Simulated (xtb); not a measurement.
# triplet CH3BrSn: levels of theory compared

We compute a comparison of 3 runs (GFN2-xTB, GFN0-xTB, GFN1-xTB) of triplet CH3BrSn. 

The calculation is run with xtb 6.7.1.

### 1 The system as given

CH3BrSn: 6 atoms, total charge 0, spin state triplet. As SMILES of the parent species, `[CH3][Sn][Br]`. The shape is that of a PBE0-D4/def2-TZVP optimisation. That shape belongs to the parent species and isn't relaxed for this state.

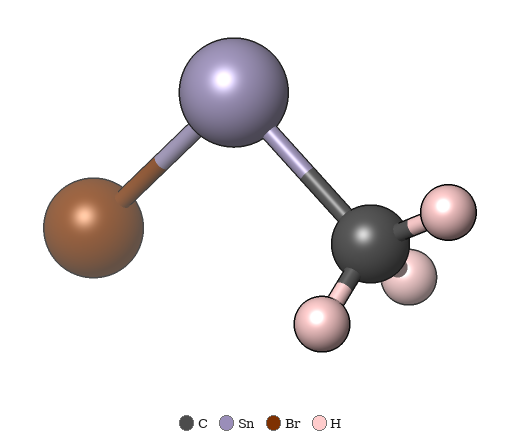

Viewed from a chosen angle; carbon dark grey, tin purple, bromine brown, hydrogen pink.

### 2 Energy and gradient at GFN2-xTB (run 1)

File in.coord:

```
$coord angs
    -0.4195000     0.4718000    -0.3159000  C
     0.2552000    -0.2617000     1.6211000  Sn
     1.7766000    -2.0312000     0.6270000  Br
    -0.8703000    -0.3510000    -0.8775000  H
     0.4438000     0.8254000    -0.8866000  H
    -1.1436000     1.2827000    -0.2143000  H
$end
```

The run is started by

```
$ xtb in.coord --grad -u 2 --gfn 2 -P 1 > xtb.out
```

Log:

```text
* xtb version 6.7.1
   ID    Z sym.   atoms
    1    6 C      1
    2   50 Sn     2
    3   35 Br     3
    4    1 H      4-6

           -------------------------------------------------
          |                Calculation Setup                |
           -------------------------------------------------

          program call               : xtb in.coord --grad -u 2 --gfn 2 -P 1
          coordinate file            : in.coord
          omp threads                :                     1

           -------------------------------------------------
          |                 G F N 2 - x T B                 |
           -------------------------------------------------

[... 2 lines left out ...]
        zeta-weighting                 0.500000
[... 34 lines left out ...]
          :  -> SCF convergence          0.1000000E-05 Eh   :
          :  -> wf. convergence          0.1000000E-03 e    :
[... 12 lines left out ...]
   *** convergence criteria satisfied after 25 iterations ***
[... 16 lines left out ...]
 transition dipole moment (au) for excitation:           9          10
[... 17 lines left out ...]
         :: total energy              -9.803837380970 Eh    ::
[... 62 lines left out ...]
molecular dipole:
[... 9 lines left out ...]
           -------------------------------------------------
          | TOTAL ENERGY               -9.803837380970 Eh   |
          | GRADIENT NORM               0.054043324860 Eh/α |
          | HOMO-LUMO GAP               2.742558810506 eV   |
           -------------------------------------------------

------------------------------------------------------------------------
------------------------------------------------------------------------
 total:
 * wall-time:     0 d,  0 h,  0 min,  0.017 sec
 *  cpu-time:     0 d,  0 h,  0 min,  0.017 sec
 * ratio c/w:     1.000 speedup
 SCF:
 * wall-time:     0 d,  0 h,  0 min,  0.007 sec
 *  cpu-time:     0 d,  0 h,  0 min,  0.007 sec
 * ratio c/w:     1.000 speedup
```

Standard error:

```text
normal termination of xtb
```

Wall time 0.047 s (1 thread of Intel Xeon Platinum 8488C (Sapphire Rapids), shared host).

### 3 Energy and forces at GFN0-xTB (run 2)

in.coord is that of step 2.

The run is started by

```
$ xtb in.coord -u 2 --grad --gfn 0 -P 1 > in.out
```

Log:

```text
* xtb version 6.7.1
   ID    Z sym.   atoms
    1    6 C      1
    2   50 Sn     2
    3   35 Br     3
    4    1 H      4-6

           -------------------------------------------------
          |                Calculation Setup                |
           -------------------------------------------------

          program call               : xtb in.coord -u 2 --grad --gfn 0 -P 1
          coordinate file            : in.coord
          omp threads                :                     1

           -------------------------------------------------
          |                 G F N 0 - x T B                 |
           -------------------------------------------------

[... 2 lines left out ...]
        zeta-weighting                 1.000000
[... 60 lines left out ...]
         :: total energy              -9.714230234405 Eh    ::
[... 61 lines left out ...]
Topologies differ in total number of bonds
Writing topology from bond orders to xtbtopo.mol

 dipole moment from electron density (au)
     X       Y       Z
   0.3086  -0.3722  -0.8839  total (Debye):    2.561

           -------------------------------------------------
          | TOTAL ENERGY               -9.714230234405 Eh   |
          | GRADIENT NORM               0.032254134504 Eh/α |
          | HOMO-LUMO GAP               2.783435199785 eV   |
           -------------------------------------------------

------------------------------------------------------------------------
------------------------------------------------------------------------
 total:
 * wall-time:     0 d,  0 h,  0 min,  0.012 sec
 *  cpu-time:     0 d,  0 h,  0 min,  0.012 sec
 * ratio c/w:     1.000 speedup
 SCF:
 * wall-time:     0 d,  0 h,  0 min,  0.002 sec
 *  cpu-time:     0 d,  0 h,  0 min,  0.002 sec
 * ratio c/w:     1.000 speedup
```

Standard error:

```text
normal termination of xtb
```

Run time: 0.043 s. Hardware: 1 thread of Intel Xeon Platinum 8488C (Sapphire Rapids), shared host.

### 4 Energy and forces at GFN1-xTB (run 3)

File detailed.inp:

```
$chrg 0
$spin 2
$end
```

File mol.coord:

```
$coord
     -0.792740109281      0.891572785598     -0.596964482769  c
      0.482258107004     -0.494541326815      3.063435020631  sn
      3.357287433010     -3.838411704340      1.184858280140  br
     -1.644628646262     -0.663293869744     -1.658234674359  h
      0.838660454109      1.559779943266     -1.675431182093  h
     -2.161090796122      2.423951700057     -0.404968308507  h
$end
```

The run is started by

```
$ xtb --grad -I detailed.inp --gfn 1 --json -P 1 -- mol.coord > xtb.out
```

Log:

```text
* xtb version 6.7.1
   ID    Z sym.   atoms
    1    6 c      1
    2   50 sn     2
    3   35 br     3
    4    1 h      4-6

           -------------------------------------------------
          |                Calculation Setup                |
           -------------------------------------------------

          program call               : xtb --grad -I detailed.inp --gfn 1 --json -P 1 -- mol.coord
          coordinate file            : mol.coord
          omp threads                :                     1

           -------------------------------------------------
          |                 G F N 1 - x T B                 |
           -------------------------------------------------

[... 2 lines left out ...]
        zeta-weighting                 0.000000
[... 33 lines left out ...]
          :  -> SCF convergence          0.1000000E-05 Eh   :
          :  -> wf. convergence          0.2000000E-04 e    :
[... 12 lines left out ...]
   *** convergence criteria satisfied after 14 iterations ***
[... 16 lines left out ...]
 transition dipole moment (au) for excitation:           9          10
[... 17 lines left out ...]
         :: total energy             -10.013057385304 Eh    ::
[... 54 lines left out ...]
Topologies differ in total number of bonds
Writing topology from bond orders to xtbtopo.mol

 dipole moment from electron density (au)
     X       Y       Z
  -0.8167   0.9408   0.0210  total (Debye):    3.167

           -------------------------------------------------
          | TOTAL ENERGY              -10.013057385304 Eh   |
          | GRADIENT NORM               0.056722578693 Eh/α |
          | HOMO-LUMO GAP               1.841413315464 eV   |
           -------------------------------------------------

------------------------------------------------------------------------
------------------------------------------------------------------------
 total:
 * wall-time:     0 d,  0 h,  0 min,  0.014 sec
 *  cpu-time:     0 d,  0 h,  0 min,  0.014 sec
 * ratio c/w:     0.997 speedup
 SCF:
 * wall-time:     0 d,  0 h,  0 min,  0.008 sec
 *  cpu-time:     0 d,  0 h,  0 min,  0.008 sec
 * ratio c/w:     1.000 speedup
```

Standard error:

```text
normal termination of xtb
```

It took 0.043 s on 1 thread of Intel Xeon Platinum 8488C (Sapphire Rapids), shared host.

### 5 The series

```tsv
run	level	energy (Eh)	dipole moment (D)	HOMO energy (eV)	LUMO energy (eV)	wall time
1	GFN2-xTB	-9.803837	4.40	-7.45	-4.71	0.047 s
2	GFN0-xTB	-9.714230	2.56	-8.19	-5.41	0.043 s
3	GFN1-xTB	-10.013057	3.17	-7.33	-5.48	0.043 s
```

### 6 Summary of results

| quantity | value |
| --- | --- |
| run 3: total energy | -10.01306 Eh |
| run 3: dipole moment | 3.17 D |
| run 3: HOMO energy (partly filled) | -7.33 eV |
| run 3: LUMO energy | -5.48 eV |
| run 3: dispersion energy | -5.11 kJ/mol |
| run 3: largest force on an atom | 2.428 eV/Å |

**Reading.** The dipole moment runs from 2.56 D (GFN0-xTB) to 4.40 D (GFN2-xTB). All runs together took 0.13 s, the longest 0.047 s.
